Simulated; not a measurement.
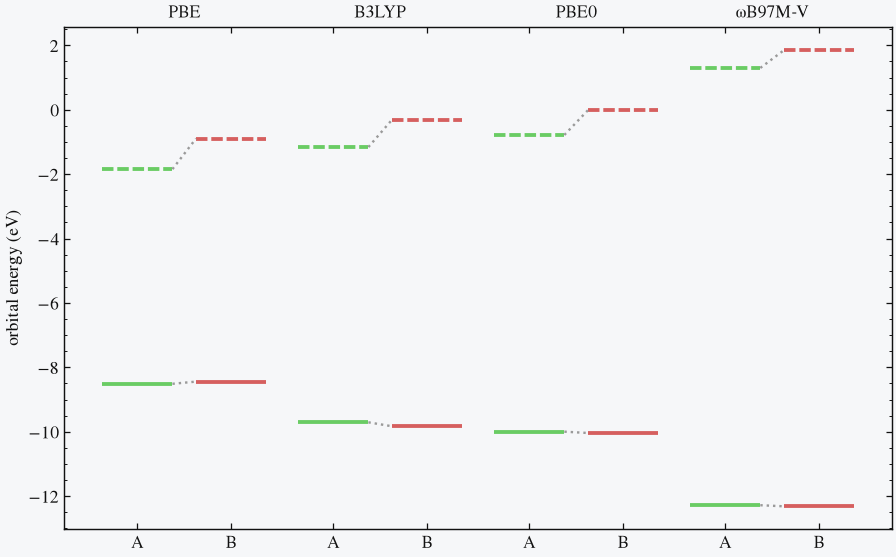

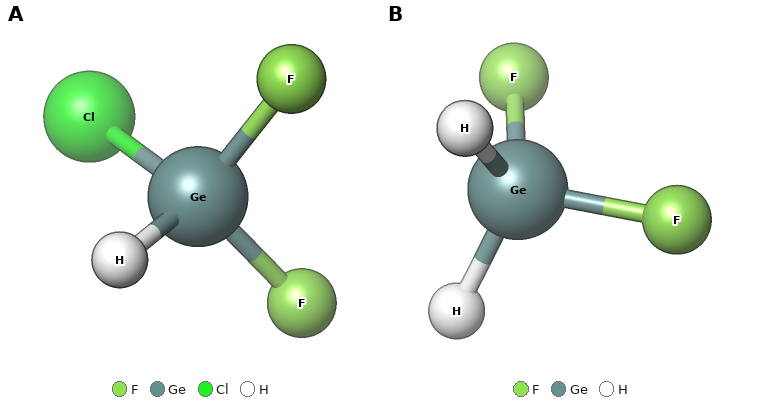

One change: A, GeHClF₂ (SMILES [F][GeH]([F])[Cl]), becomes B, GeH₂F₂ (SMILES [F][GeH2][F]). Cl on Ge is replaced by H. HOMO (solid) and LUMO (dashed) computed in def2-TZVPP at PBE0-D4/def2-TZVP geometries, both minima by their frequencies, gas phase. Empty levels above zero depend strongly on the basis.

**What does the change do to HOMO and LUMO?**

PBE: the HOMO rises by 0.07 eV, the LUMO rises by 0.95 eV, and the separation goes from 6.67 to 7.55 eV. B3LYP: the HOMO falls by 0.12 eV, the LUMO rises by 0.85 eV, and the separation goes from 8.55 to 9.52 eV. PBE0: the HOMO falls by 0.04 eV, the LUMO rises by 0.77 eV, and the separation goes from 9.22 to 10.02 eV. ωB97M-V: the HOMO falls by 0.03 eV, the LUMO rises by 0.55 eV, and the separation goes from 13.58 to 14.17 eV.

**Do the functionals agree on the effect?**

Not on every direction; the HOMO shift lies between −0.12 and 0.07 eV and the LUMO shift between 0.55 and 0.95 eV, while the separations themselves differ by up to 6.9 eV between functionals.
